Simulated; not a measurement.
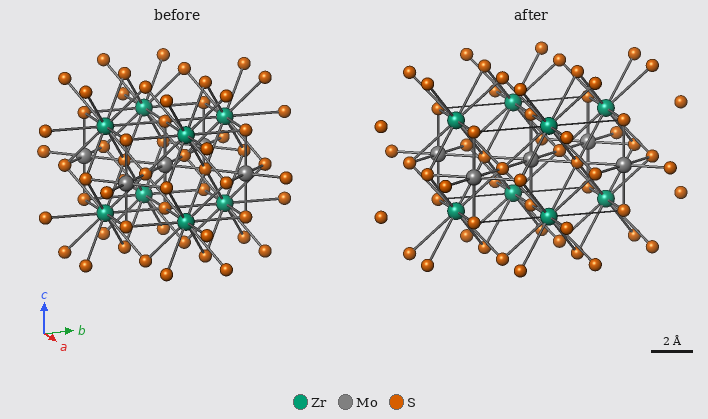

The structure of solid ZrMoS3 (a generated structure, set up in Cmmm) (coarse preliminary run) before (left) and after (right) a relaxation, at one scale.

The picture is a ball-and-stick view of the conventional cell (2 times the calculation's cell), seen slightly off an axis. Lengths and directions refer to the drawn axes.

Method: DFT PBE, scalar-relativistic, plane waves, PAW. Settings: plane-wave cutoff 420 eV; k-point mesh 4 × 4 × 4; occupations gaussian; smearing width 0.1 eV; collinear spin; cell and atoms relaxed; force threshold 0.04 eV/Å; at most 70 steps.

Q: Describe what moved and what it gained.

A: No atom moves by more than 0.005 Å relative to the cell. The drawn cell changes as follows: a 6.218 → 5.298 Å (−14.8 %), b 6.293 → 7.889 Å (+25.3 %), c 4.430 → 4.624 Å (+4.4 %); the volume changes by +11.5 %. Some distances before and after: S–Zr 3.147 → 3.944 Å, S–Zr 3.109 → 2.649 Å, S–S 3.109 → 2.649 Å, S–Zr 3.130 → 3.315 Å. Among the angles between lasting bonds that change: S–Mo–S 89.3° → 67.8°, S–Mo–S 90.7° → 112.2°, Zr–S–Mo 90.5° → 105.7°. The space group stays Cmmm (No. 65). Over 11 accepted moves (14 points after the start) the energy falls by 203 meV per atom. All forces vanish by symmetry, so only the cell relaxes. The pressure goes from 19.87 to −0.06 GPa. The line search rejected the trial step at point 8 of the run. At 2 points the geometry stayed and the basis and grid were re-selected for the new cell (energy shift of 7.6 meV per atom at most each time). The program noted that the starting moments weren't kept. The run may lie on a higher electronic state than the lowest, so the end point isn't shown to be the ground-state structure. Cost: 3.1 min on 1 thread of Arm Neoverse V1, on a shared host, peak memory 0.44 GiB.
